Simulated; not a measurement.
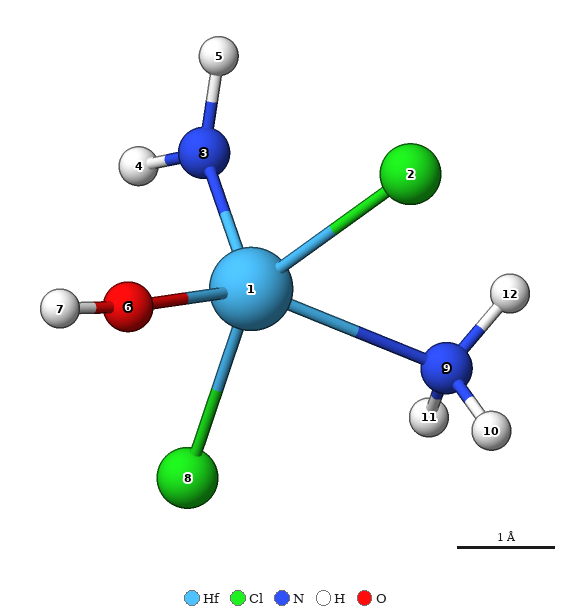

Fig. 1: The structure as given in the input (ball-and-stick view, seen at a tilt; atoms are numbered from 1 in the order of the input). Sticks mark near contacts. Bond lengths as drawn: Cl–Hf 2.41 to 2.42 Å, Hf–N 2.01 to 2.35 Å, Hf–O 1.91 Å, H–N 1.03 Å and H–O 0.97 Å.

# Molecular dynamics, with input and output: HfN₂H₆Cl₂O (part 1 of 5)

- system: HfN₂H₆Cl₂O
- method: RKS LDA/def2-SVP

It belongs to a series of runs on one base structure; here: dynamics from the highest image of the converged band. Figures and captions count atoms from 1; the log counts them from 0 in places.

## Output
```
Engine: dft, x86_64-unknown-linux-gnu
Functional definition: SPW92
  exchange = slater_x
  correlation = pw_c
1539 factors; their error is unknown
mean field evaluation 1: about -31329.0125 eV, gradient 1.0e2 eV
mean field evaluation 2: about -31169.5175 eV, gradient 2.5e2 eV
mean field evaluation 4: about -31348.4721 eV, gradient 2.3e1 eV
mean field evaluation 8: about -31349.5539 eV, gradient 2.3e-1 eV
mean field evaluation 16: about -31349.4500 eV, gradient 1.9e-3 eV
mean field -31349.45004627 eV, -1152.0710397800 hartree, gradient 1.8e-5 eV, S^2 0.000000; 0 other end points of the search recorded, 0 dependent functions left out
the calculation of the forces begins
reference -31349.45012809 eV, -1152.0710427867 hartree; 37, 37 occupied and 103, 103 virtual orbitals, 1539 factors
md step     0: t =     0.00 fs  T =   300.0 K  F+E_penalty+E_count = -31349.45004627 eV  E_kin = 0.387780 eV  conserved = -31349.06226627 eV  (30 SCF iters)
these checks for a lower state are left out or cut short: starts, cluster_reference, orbital_swaps, neighbouring_geometries, increment
1539 factors; their error is unknown
mean field -31349.44374018 eV, -1152.0708080356 hartree, gradient 1.7e-5 eV, S^2 0.000000; 0 other end points of the search recorded, 0 dependent functions left out
the calculation of the forces begins
reference -31349.44382203 eV, -1152.0708110432 hartree; 37, 37 occupied and 103, 103 virtual orbitals, 1539 factors
md step     1: t =     0.50 fs  T =   295.2 K  F+E_penalty+E_count = -31349.44374018 eV  E_kin = 0.381543 eV  conserved = -31349.06219695 eV  (32 SCF iters)
[... from here on the SCF iterations and repeated set-up lines of each step are left out, up to the last step ...]
md step     2: t =     1.00 fs  T =   282.2 K  F+E_penalty+E_count = -31349.42662049 eV  E_kin = 0.364792 eV  conserved = -31349.06182877 eV  (32 SCF iters)
md step     3: t =     1.50 fs  T =   265.6 K  F+E_penalty+E_count = -31349.40465157 eV  E_kin = 0.343345 eV  conserved = -31349.06130619 eV  (32 SCF iters)
md step     4: t =     2.00 fs  T =   251.5 K  F+E_penalty+E_count = -31349.38599546 eV  E_kin = 0.325088 eV  conserved = -31349.06090790 eV  (30 SCF iters)
md step     5: t =     2.50 fs  T =   244.4 K  F+E_penalty+E_count = -31349.37679216 eV  E_kin = 0.315922 eV  conserved = -31349.06087028 eV  (30 SCF iters)
md step     6: t =     3.00 fs  T =   244.8 K  F+E_penalty+E_count = -31349.37765831 eV  E_kin = 0.316455 eV  conserved = -31349.06120282 eV  (30 SCF iters)
md step     7: t =     3.50 fs  T =   249.0 K  F+E_penalty+E_count = -31349.38354016 eV  E_kin = 0.321855 eV  conserved = -31349.06168485 eV  (30 SCF iters)
md step     8: t =     4.00 fs  T =   251.4 K  F+E_penalty+E_count = -31349.38696730 eV  E_kin = 0.324922 eV  conserved = -31349.06204541 eV  (31 SCF iters)
md step     9: t =     4.50 fs  T =   247.6 K  F+E_penalty+E_count = -31349.38215389 eV  E_kin = 0.320018 eV  conserved = -31349.06213563 eV  (30 SCF iters)
md step    10: t =     5.00 fs  T =   236.3 K  F+E_penalty+E_count = -31349.36739390 eV  E_kin = 0.305430 eV  conserved = -31349.06196418 eV  (31 SCF iters)
md step    11: t =     5.50 fs  T =   219.3 K  F+E_penalty+E_count = -31349.34508417 eV  E_kin = 0.283450 eV  conserved = -31349.06163452 eV  (31 SCF iters)
md step    12: t =     6.00 fs  T =   200.3 K  F+E_penalty+E_count = -31349.32021047 eV  E_kin = 0.258938 eV  conserved = -31349.06127234 eV  (32 SCF iters)
md step    13: t =     6.50 fs  T =   183.7 K  F+E_penalty+E_count = -31349.29838328 eV  E_kin = 0.237398 eV  conserved = -31349.06098543 eV  (32 SCF iters)
md step    14: t =     7.00 fs  T =   172.7 K  F+E_penalty+E_count = -31349.28409483 eV  E_kin = 0.223246 eV  conserved = -31349.06084872 eV  (31 SCF iters)
md step    15: t =     7.50 fs  T =   169.1 K  F+E_penalty+E_count = -31349.27948694 eV  E_kin = 0.218589 eV  conserved = -31349.06089841 eV  (31 SCF iters)
md step    16: t =     8.00 fs  T =   172.2 K  F+E_penalty+E_count = -31349.28375960 eV  E_kin = 0.222633 eV  conserved = -31349.06112637 eV  (30 SCF iters)
md step    17: t =     8.50 fs  T =   179.4 K  F+E_penalty+E_count = -31349.29331350 eV  E_kin = 0.231837 eV  conserved = -31349.06147682 eV  (30 SCF iters)
md step    18: t =     9.00 fs  T =   186.3 K  F+E_penalty+E_count = -31349.30267436 eV  E_kin = 0.240827 eV  conserved = -31349.06184759 eV  (30 SCF iters)
md step    19: t =     9.50 fs  T =   188.8 K  F+E_penalty+E_count = -31349.30614945 eV  E_kin = 0.244046 eV  conserved = -31349.06210340 eV  (32 SCF iters)
md step    20: t =    10.00 fs  T =   184.0 K  F+E_penalty+E_count = -31349.29995682 eV  E_kin = 0.237842 eV  conserved = -31349.06211442 eV  (31 SCF iters)
md step    21: t =    10.50 fs  T =   172.0 K  F+E_penalty+E_count = -31349.28417898 eV  E_kin = 0.222351 eV  conserved = -31349.06182812 eV  (31 SCF iters)
md step    22: t =    11.00 fs  T =   156.3 K  F+E_penalty+E_count = -31349.26343590 eV  E_kin = 0.202090 eV  conserved = -31349.06134592 eV  (31 SCF iters)
md step    23: t =    11.50 fs  T =   142.6 K  F+E_penalty+E_count = -31349.24520906 eV  E_kin = 0.184288 eV  conserved = -31349.06092091 eV  (31 SCF iters)
md step    24: t =    12.00 fs  T =   135.5 K  F+E_penalty+E_count = -31349.23598506 eV  E_kin = 0.175172 eV  conserved = -31349.06081317 eV  (30 SCF iters)
md step    25: t =    12.50 fs  T =   136.4 K  F+E_penalty+E_count = -31349.23740118 eV  E_kin = 0.176311 eV  conserved = -31349.06108990 eV  (31 SCF iters)
md step    26: t =    13.00 fs  T =   142.1 K  F+E_penalty+E_count = -31349.24525582 eV  E_kin = 0.183687 eV  conserved = -31349.06156885 eV  (31 SCF iters)
md step    27: t =    13.50 fs  T =   147.2 K  F+E_penalty+E_count = -31349.25217777 eV  E_kin = 0.190208 eV  conserved = -31349.06197013 eV  (30 SCF iters)
md step    28: t =    14.00 fs  T =   146.8 K  F+E_penalty+E_count = -31349.25182377 eV  E_kin = 0.189715 eV  conserved = -31349.06210849 eV  (31 SCF iters)
md step    29: t =    14.50 fs  T =   139.1 K  F+E_penalty+E_count = -31349.24177857 eV  E_kin = 0.179812 eV  conserved = -31349.06196661 eV  (31 SCF iters)
md step    30: t =    15.00 fs  T =   125.6 K  F+E_penalty+E_count = -31349.22397677 eV  E_kin = 0.162333 eV  conserved = -31349.06164396 eV  (31 SCF iters)
md step    31: t =    15.50 fs  T =   109.9 K  F+E_penalty+E_count = -31349.20327340 eV  E_kin = 0.141998 eV  conserved = -31349.06127583 eV  (31 SCF iters)
md step    32: t =    16.00 fs  T =    96.2 K  F+E_penalty+E_count = -31349.18535722 eV  E_kin = 0.124378 eV  conserved = -31349.06097910 eV  (32 SCF iters)
md step    33: t =    16.50 fs  T =    88.2 K  F+E_penalty+E_count = -31349.17487723 eV  E_kin = 0.114047 eV  conserved = -31349.06083053 eV  (32 SCF iters)
md step    34: t =    17.00 fs  T =    87.7 K  F+E_penalty+E_count = -31349.17417992 eV  E_kin = 0.113318 eV  conserved = -31349.06086220 eV  (32 SCF iters)
md step    35: t =    17.50 fs  T =    94.2 K  F+E_penalty+E_count = -31349.18277039 eV  E_kin = 0.121707 eV  conserved = -31349.06106300 eV  (32 SCF iters)
md step    36: t =    18.00 fs  T =   105.3 K  F+E_penalty+E_count = -31349.19749245 eV  E_kin = 0.136111 eV  conserved = -31349.06138171 eV  (32 SCF iters)
md step    37: t =    18.50 fs  T =   117.3 K  F+E_penalty+E_count = -31349.21337916 eV  E_kin = 0.151649 eV  conserved = -31349.06173004 eV  (32 SCF iters)
md step    38: t =    19.00 fs  T =   126.2 K  F+E_penalty+E_count = -31349.22509998 eV  E_kin = 0.163109 eV  conserved = -31349.06199068 eV  (31 SCF iters)
md step    39: t =    19.50 fs  T =   129.0 K  F+E_penalty+E_count = -31349.22883231 eV  E_kin = 0.166790 eV  conserved = -31349.06204241 eV  (32 SCF iters)
md step    40: t =    20.00 fs  T =   125.5 K  F+E_penalty+E_count = -31349.22410325 eV  E_kin = 0.162285 eV  conserved = -31349.06181855 eV  (32 SCF iters)
md step    41: t =    20.50 fs  T =   118.6 K  F+E_penalty+E_count = -31349.21468660 eV  E_kin = 0.153303 eV  conserved = -31349.06138311 eV  (32 SCF iters)
md step    42: t =    21.00 fs  T =   113.3 K  F+E_penalty+E_count = -31349.20746337 eV  E_kin = 0.146508 eV  conserved = -31349.06095556 eV  (32 SCF iters)
md step    43: t =    21.50 fs  T =   114.7 K  F+E_penalty+E_count = -31349.20901798 eV  E_kin = 0.148215 eV  conserved = -31349.06080320 eV  (32 SCF iters)
md step    44: t =    22.00 fs  T =   124.3 K  F+E_penalty+E_count = -31349.22165335 eV  E_kin = 0.160612 eV  conserved = -31349.06104179 eV  (32 SCF iters)
md step    45: t =    22.50 fs  T =   139.4 K  F+E_penalty+E_count = -31349.24169931 eV  E_kin = 0.180165 eV  conserved = -31349.06153409 eV  (31 SCF iters)
md step    46: t =    23.00 fs  T =   154.4 K  F+E_penalty+E_count = -31349.26154839 eV  E_kin = 0.199550 eV  conserved = -31349.06199868 eV  (30 SCF iters)
md step    47: t =    23.50 fs  T =   163.7 K  F+E_penalty+E_count = -31349.27385829 eV  E_kin = 0.211643 eV  conserved = -31349.06221552 eV  (31 SCF iters)
md step    48: t =    24.00 fs  T =   164.7 K  F+E_penalty+E_count = -31349.27496240 eV  E_kin = 0.212829 eV  conserved = -31349.06213292 eV  (32 SCF iters)
md step    49: t =    24.50 fs  T =   157.8 K  F+E_penalty+E_count = -31349.26581096 eV  E_kin = 0.203973 eV  conserved = -31349.06183833 eV  (32 SCF iters)
md step    50: t =    25.00 fs  T =   146.4 K  F+E_penalty+E_count = -31349.25075383 eV  E_kin = 0.189282 eV  conserved = -31349.06147208 eV  (32 SCF iters)
md step    51: t =    25.50 fs  T =   134.8 K  F+E_penalty+E_count = -31349.23540277 eV  E_kin = 0.174242 eV  conserved = -31349.06116060 eV  (32 SCF iters)
md step    52: t =    26.00 fs  T =   126.6 K  F+E_penalty+E_count = -31349.22462536 eV  E_kin = 0.163640 eV  conserved = -31349.06098581 eV  (31 SCF iters)
md step    53: t =    26.50 fs  T =   124.0 K  F+E_penalty+E_count = -31349.22119984 eV  E_kin = 0.160220 eV  conserved = -31349.06097956 eV  (31 SCF iters)
md step    54: t =    27.00 fs  T =   127.0 K  F+E_penalty+E_count = -31349.22526326 eV  E_kin = 0.164133 eV  conserved = -31349.06112997 eV  (31 SCF iters)
md step    55: t =    27.50 fs  T =   133.9 K  F+E_penalty+E_count = -31349.23448285 eV  E_kin = 0.173093 eV  conserved = -31349.06139035 eV  (32 SCF iters)
md step    56: t =    28.00 fs  T =   141.7 K  F+E_penalty+E_count = -31349.24481321 eV  E_kin = 0.183126 eV  conserved = -31349.06168685 eV  (32 SCF iters)
md step    57: t =    28.50 fs  T =   146.8 K  F+E_penalty+E_count = -31349.25170774 eV  E_kin = 0.189784 eV  conserved = -31349.06192379 eV  (32 SCF iters)
md step    58: t =    29.00 fs  T =   146.7 K  F+E_penalty+E_count = -31349.25165740 eV  E_kin = 0.189659 eV  conserved = -31349.06199809 eV  (32 SCF iters)
md step    59: t =    29.50 fs  T =   140.8 K  F+E_penalty+E_count = -31349.24378465 eV  E_kin = 0.181947 eV  conserved = -31349.06183717 eV  (32 SCF iters)
md step    60: t =    30.00 fs  T =   131.1 K  F+E_penalty+E_count = -31349.23086653 eV  E_kin = 0.169403 eV  conserved = -31349.06146340 eV  (31 SCF iters)
md step    61: t =    30.50 fs  T =   122.1 K  F+E_penalty+E_count = -31349.21884543 eV  E_kin = 0.157808 eV  conserved = -31349.06103763 eV  (33 SCF iters)
md step    62: t =    31.00 fs  T =   118.7 K  F+E_penalty+E_count = -31349.21428976 eV  E_kin = 0.153487 eV  conserved = -31349.06080296 eV  (32 SCF iters)
md step    63: t =    31.50 fs  T =   123.6 K  F+E_penalty+E_count = -31349.22074106 eV  E_kin = 0.159820 eV  conserved = -31349.06092060 eV  (32 SCF iters)
md step    64: t =    32.00 fs  T =   135.4 K  F+E_penalty+E_count = -31349.23635573 eV  E_kin = 0.175023 eV  conserved = -31349.06133242 eV  (31 SCF iters)
md step    65: t =    32.50 fs  T =   149.3 K  F+E_penalty+E_count = -31349.25477944 eV  E_kin = 0.192979 eV  conserved = -31349.06180057 eV  (32 SCF iters)
md step    66: t =    33.00 fs  T =   159.8 K  F+E_penalty+E_count = -31349.26868225 eV  E_kin = 0.206597 eV  conserved = -31349.06208574 eV  (32 SCF iters)
md step    67: t =    33.50 fs  T =   163.5 K  F+E_penalty+E_count = -31349.27339477 eV  E_kin = 0.211305 eV  conserved = -31349.06208974 eV  (32 SCF iters)
md step    68: t =    34.00 fs  T =   159.9 K  F+E_penalty+E_count = -31349.26851698 eV  E_kin = 0.206650 eV  conserved = -31349.06186675 eV  (32 SCF iters)
md step    69: t =    34.50 fs  T =   151.4 K  F+E_penalty+E_count = -31349.25722383 eV  E_kin = 0.195676 eV  conserved = -31349.06154787 eV  (32 SCF iters)
md step    70: t =    35.00 fs  T =   141.6 K  F+E_penalty+E_count = -31349.24431188 eV  E_kin = 0.183049 eV  conserved = -31349.06126260 eV  (32 SCF iters)
md step    71: t =    35.50 fs  T =   133.9 K  F+E_penalty+E_count = -31349.23418464 eV  E_kin = 0.173090 eV  conserved = -31349.06109414 eV  (32 SCF iters)
md step    72: t =    36.00 fs  T =   130.3 K  F+E_penalty+E_count = -31349.22950303 eV  E_kin = 0.168433 eV  conserved = -31349.06107001 eV  (32 SCF iters)
md step    73: t =    36.50 fs  T =   131.1 K  F+E_penalty+E_count = -31349.23069445 eV  E_kin = 0.169521 eV  conserved = -31349.06117387 eV  (31 SCF iters)
md step    74: t =    37.00 fs  T =   135.2 K  F+E_penalty+E_count = -31349.23616726 eV  E_kin = 0.174802 eV  conserved = -31349.06136504 eV  (32 SCF iters)
md step    75: t =    37.50 fs  T =   140.3 K  F+E_penalty+E_count = -31349.24294750 eV  E_kin = 0.181355 eV  conserved = -31349.06159247 eV  (31 SCF iters)
md step    76: t =    38.00 fs  T =   143.7 K  F+E_penalty+E_count = -31349.24751603 eV  E_kin = 0.185717 eV  conserved = -31349.06179858 eV  (32 SCF iters)
md step    77: t =    38.50 fs  T =   143.0 K  F+E_penalty+E_count = -31349.24676738 eV  E_kin = 0.184851 eV  conserved = -31349.06191668 eV  (32 SCF iters)
md step    78: t =    39.00 fs  T =   137.1 K  F+E_penalty+E_count = -31349.23908070 eV  E_kin = 0.177201 eV  conserved = -31349.06187977 eV  (32 SCF iters)
md step    79: t =    39.50 fs  T =   126.6 K  F+E_penalty+E_count = -31349.22532338 eV  E_kin = 0.163668 eV  conserved = -31349.06165566 eV  (32 SCF iters)
md step    80: t =    40.00 fs  T =   114.4 K  F+E_penalty+E_count = -31349.20923743 eV  E_kin = 0.147938 eV  conserved = -31349.06129939 eV  (32 SCF iters)
md step    81: t =    40.50 fs  T =   104.8 K  F+E_penalty+E_count = -31349.19647070 eV  E_kin = 0.135499 eV  conserved = -31349.06097122 eV  (32 SCF iters)
md step    82: t =    41.00 fs  T =   101.5 K  F+E_penalty+E_count = -31349.19208841 eV  E_kin = 0.131227 eV  conserved = -31349.06086145 eV  (33 SCF iters)
md step    83: t =    41.50 fs  T =   105.7 K  F+E_penalty+E_count = -31349.19773662 eV  E_kin = 0.136687 eV  conserved = -31349.06105000 eV  (32 SCF iters)
md step    84: t =    42.00 fs  T =   115.3 K  F+E_penalty+E_count = -31349.21049178 eV  E_kin = 0.149062 eV  conserved = -31349.06142937 eV  (32 SCF iters)
md step    85: t =    42.50 fs  T =   125.9 K  F+E_penalty+E_count = -31349.22447082 eV  E_kin = 0.162690 eV  conserved = -31349.06178129 eV  (32 SCF iters)
md step    86: t =    43.00 fs  T =   133.2 K  F+E_penalty+E_count = -31349.23409786 eV  E_kin = 0.172165 eV  conserved = -31349.06193282 eV  (32 SCF iters)
md step    87: t =    43.50 fs  T =   135.3 K  F+E_penalty+E_count = -31349.23676147 eV  E_kin = 0.174911 eV  conserved = -31349.06185060 eV  (32 SCF iters)
md step    88: t =    44.00 fs  T =   132.9 K  F+E_penalty+E_count = -31349.23343091 eV  E_kin = 0.171810 eV  conserved = -31349.06162107 eV  (32 SCF iters)
md step    89: t =    44.50 fs  T =   128.5 K  F+E_penalty+E_count = -31349.22743429 eV  E_kin = 0.166063 eV  conserved = -31349.06137147 eV  (32 SCF iters)
md step    90: t =    45.00 fs  T =   124.8 K  F+E_penalty+E_count = -31349.22254060 eV  E_kin = 0.161341 eV  conserved = -31349.06119950 eV  (31 SCF iters)
md step    91: t =    45.50 fs  T =   124.0 K  F+E_penalty+E_count = -31349.22142249 eV  E_kin = 0.160279 eV  conserved = -31349.06114383 eV  (32 SCF iters)
md step    92: t =    46.00 fs  T =   126.7 K  F+E_penalty+E_count = -31349.22499288 eV  E_kin = 0.163801 eV  conserved = -31349.06119227 eV  (32 SCF iters)
md step    93: t =    46.50 fs  T =   132.5 K  F+E_penalty+E_count = -31349.23253107 eV  E_kin = 0.171222 eV  conserved = -31349.06130898 eV  (32 SCF iters)
md step    94: t =    47.00 fs  T =   139.8 K  F+E_penalty+E_count = -31349.24221318 eV  E_kin = 0.180755 eV  conserved = -31349.06145799 eV  (32 SCF iters)
md step    95: t =    47.50 fs  T =   147.1 K  F+E_penalty+E_count = -31349.25168849 eV  E_kin = 0.190077 eV  conserved = -31349.06161150 eV  (32 SCF iters)
md step    96: t =    48.00 fs  T =   152.3 K  F+E_penalty+E_count = -31349.25856746 eV  E_kin = 0.196827 eV  conserved = -31349.06174093 eV  (32 SCF iters)
md step    97: t =    48.50 fs  T =   154.0 K  F+E_penalty+E_count = -31349.26091908 eV  E_kin = 0.199113 eV  conserved = -31349.06180655 eV  (32 SCF iters)
md step    98: t =    49.00 fs  T =   151.7 K  F+E_penalty+E_count = -31349.25790607 eV  E_kin = 0.196144 eV  conserved = -31349.06176186 eV  (32 SCF iters)
md step    99: t =    49.50 fs  T =   146.1 K  F+E_penalty+E_count = -31349.25045702 eV  E_kin = 0.188872 eV  conserved = -31349.06158550 eV  (31 SCF iters)
md step   100: t =    50.00 fs  T =   139.4 K  F+E_penalty+E_count = -31349.24149296 eV  E_kin = 0.180167 eV  conserved = -31349.06132593 eV  (32 SCF iters)
md step   101: t =    50.50 fs  T =   134.6 K  F+E_penalty+E_count = -31349.23509366 eV  E_kin = 0.173983 eV  conserved = -31349.06111074 eV  (31 SCF iters)
md step   102: t =    51.00 fs  T =   134.2 K  F+E_penalty+E_count = -31349.23454628 eV  E_kin = 0.173468 eV  conserved = -31349.06107788 eV  (32 SCF iters)
md step   103: t =    51.50 fs  T =   138.5 K  F+E_penalty+E_count = -31349.24032095 eV  E_kin = 0.179056 eV  conserved = -31349.06126494 eV  (31 SCF iters)
md step   104: t =    52.00 fs  T =   145.4 K  F+E_penalty+E_count = -31349.24956463 eV  E_kin = 0.188002 eV  conserved = -31349.06156213 eV  (32 SCF iters)
md step   105: t =    52.50 fs  T =   151.6 K  F+E_penalty+E_count = -31349.25774690 eV  E_kin = 0.195957 eV  conserved = -31349.06179030 eV  (32 SCF iters)
md step   106: t =    53.00 fs  T =   154.3 K  F+E_penalty+E_count = -31349.26132404 eV  E_kin = 0.199492 eV  conserved = -31349.06183222 eV  (31 SCF iters)
md step   107: t =    53.50 fs  T =   153.0 K  F+E_penalty+E_count = -31349.25952734 eV  E_kin = 0.197830 eV  conserved = -31349.06169768 eV  (31 SCF iters)
md step   108: t =    54.00 fs  T =   149.2 K  F+E_penalty+E_count = -31349.25428716 eV  E_kin = 0.192800 eV  conserved = -31349.06148754 eV  (31 SCF iters)
md step   109: t =    54.50 fs  T =   145.0 K  F+E_penalty+E_count = -31349.24876254 eV  E_kin = 0.187450 eV  conserved = -31349.06131211 eV  (32 SCF iters)
md step   110: t =    55.00 fs  T =   142.7 K  F+E_penalty+E_count = -31349.24567239 eV  E_kin = 0.184443 eV  conserved = -31349.06122982 eV  (32 SCF iters)
md step   111: t =    55.50 fs  T =   143.2 K  F+E_penalty+E_count = -31349.24635854 eV  E_kin = 0.185121 eV  conserved = -31349.06123800 eV  (32 SCF iters)
md step   112: t =    56.00 fs  T =   146.6 K  F+E_penalty+E_count = -31349.25076314 eV  E_kin = 0.189462 eV  conserved = -31349.06130148 eV  (31 SCF iters)
md step   113: t =    56.50 fs  T =   152.0 K  F+E_penalty+E_count = -31349.25792286 eV  E_kin = 0.196535 eV  conserved = -31349.06138791 eV  (31 SCF iters)
md step   114: t =    57.00 fs  T =   158.6 K  F+E_penalty+E_count = -31349.26646551 eV  E_kin = 0.204982 eV  conserved = -31349.06148327 eV  (30 SCF iters)
md step   115: t =    57.50 fs  T =   165.0 K  F+E_penalty+E_count = -31349.27486367 eV  E_kin = 0.213280 eV  conserved = -31349.06158379 eV  (30 SCF iters)
md step   116: t =    58.00 fs  T =   170.1 K  F+E_penalty+E_count = -31349.28154921 eV  E_kin = 0.219873 eV  conserved = -31349.06167582 eV  (31 SCF iters)
md step   117: t =    58.50 fs  T =   172.9 K  F+E_penalty+E_count = -31349.28516497 eV  E_kin = 0.223441 eV  conserved = -31349.06172351 eV  (31 SCF iters)
md step   118: t =    59.00 fs  T =   172.9 K  F+E_penalty+E_count = -31349.28510998 eV  E_kin = 0.223428 eV  conserved = -31349.06168234 eV  (30 SCF iters)
```

Timing: the LDA/def2-SVP dynamics run behind this (12 atoms in its input) took 2.3 min of wall time on 4 threads of Intel Xeon 6975P-C (Granite Rapids), with a peak memory of 0.23 GiB. Launch command: `dft run input.yaml --threads 4 --pin off --max-ram 5120MiB --backend cpu --events-out ev --progress --plain --runs-dir out`. The host was shared with other jobs. The program was a development build.
